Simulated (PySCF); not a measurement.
**CH6NSi (SMILES CN[SiH2]) (doublet): density, localisation and related maps**

The calculation's input:

```
{"job": {"kind": "epr", "basis": "pcH-1"}, "charge": 0, "multiplicity": 2}
C     -1.078348    -0.340596    -0.083501
N     -0.090456     0.713241    -0.166853
Si     1.594147     0.415215    -0.012182
H     -0.672686    -1.240053    -0.542187
H     -1.981694    -0.052167    -0.624924
H     -1.356316    -0.580120     0.950090
H     -0.460795     1.591629     0.161897
H      1.962976    -0.564656    -1.024420
H      2.096733     0.063500     1.316899
```

Run with:

```sh
OMP_NUM_THREADS=1 python probes_run.py task.json out
```

Geometry: GFN2-xTB.

All numbers below come from UKS B3LYP, pcH-1 on C H N Si, non-relativistic, mean-field spin-orbit, GIAO in PySCF 2.14.0, density-fitted response routines.

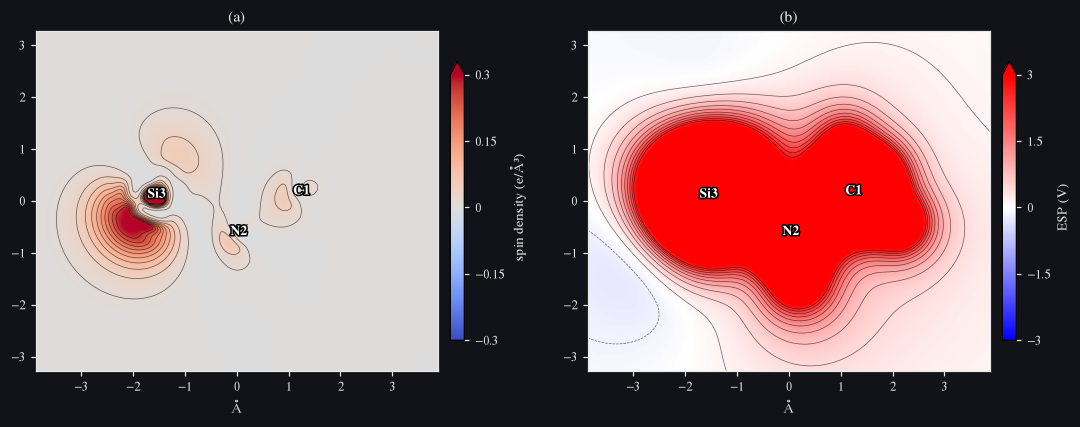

Figure 1. (a) spin density (α minus β); (b) molecular electrostatic potential on the plane of atoms C1, N2 and Si3.

**Read the bonding off the picture.**

- The section cuts through C, N and Si sites.
- The unpaired spin (1 electron) lies mostly on Si3 (about 0.8), in electrons by Hirshfeld's partition.
- The potential has no marked negative region in this plane.

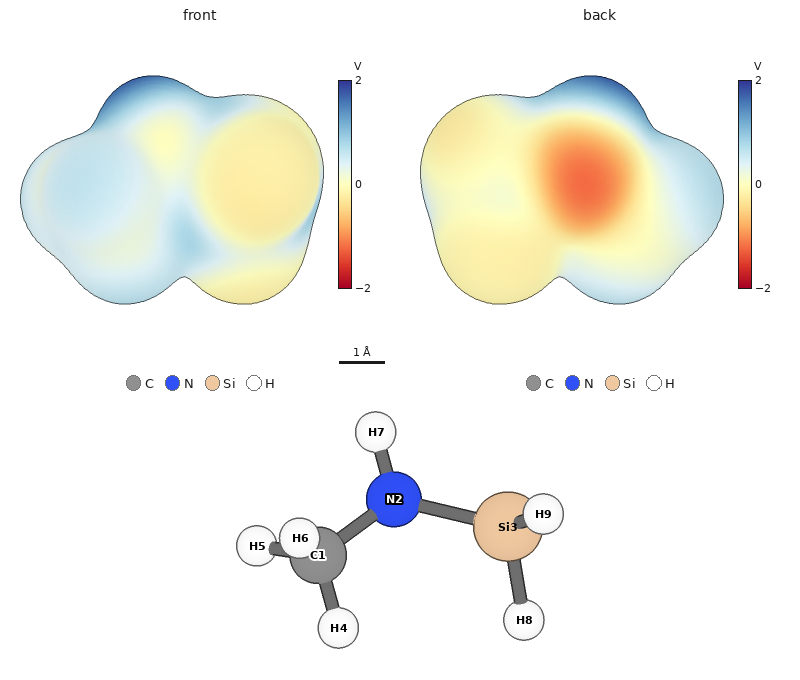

Figure 2. The electrostatic potential painted on the density surface at 0.002 e/bohr³, seen from the front and from behind; red is negative and blue positive. The bare structure is drawn below in the same view.

**Describe the electrostatic potential map.**

The most negative region (about −1.2 V, or −28 kcal/mol for a unit charge) lies over N2, the most positive (about +1.7 V, or +39 kcal/mol for a unit charge) over H7. N2 is a likely acceptor of a hydrogen bond.

Timing: the PySCF run behind this (9 atoms in its input) needed 11 s (wall time) on one thread of Arm Neoverse V1, with a peak memory of 0.48 GiB. The host was shared with other jobs, which can slow a run.
